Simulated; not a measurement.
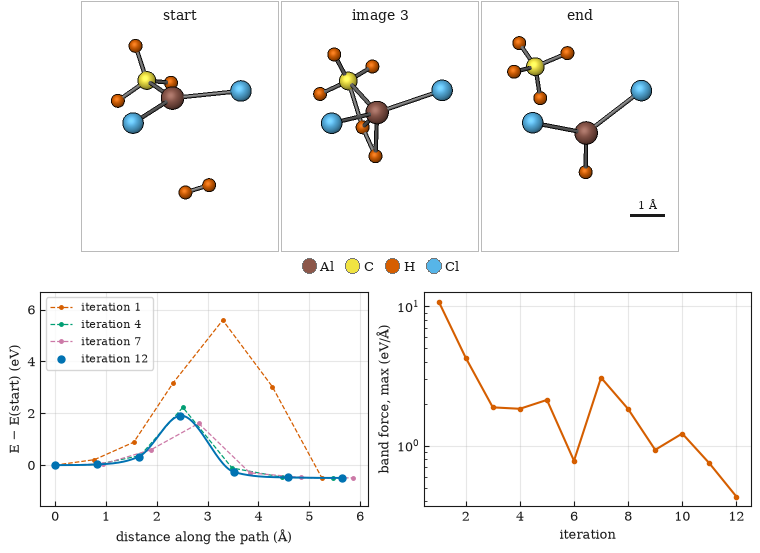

A nudged-elastic-band calculation for CH$_{5}$AlCl$_{2}$, made up at the start of CH₃AlCl₂ and H$_{2}$. Images are numbered from 0 (start) to 6 (end). The plot follows the band through its iterations. A ball-and-stick model, seen from a free direction.

Theory: RHF/def2-SVP. Settings: 5 movable images; climbing image; force threshold 0.5 eV/Å; iteration limit 60; starting path through a guess of the saddle point.

**Did the band converge, and can the barrier be trusted?**

The run met only a loose threshold, so the barrier can't be trusted yet. The band converged in 12 iterations. The largest component of the band force went from 11 to 0.43 eV/Å. The climbing image converged on the top of the path. Its curvatures weren't checked. The force threshold is so loose that the height of the top is at best an upper bound. The first iteration put the highest image at 5.59 eV. The highest point, image 3, lies 1.91 eV above the start and 2.40 eV above the end; the end is at −0.49 eV relative to the start.

Limits of the set-up: the start holds two separate molecules, 3.1 Å apart at their closest, whose relative position is a soft coordinate and is computed without a dispersion correction; Hartree-Fock leaves out electron correlation.

Run time: the run behind this (9 atoms in its input) took 85 s (wall time) on one thread of Arm Neoverse V2, with a peak memory of 0.18 GiB. Command: `dft run input.yaml --threads 1 --pin off --max-ram 2048MiB --backend cpu --events-out ev --progress --plain --runs-dir out`. The host was shared with other jobs. The program was a development build.
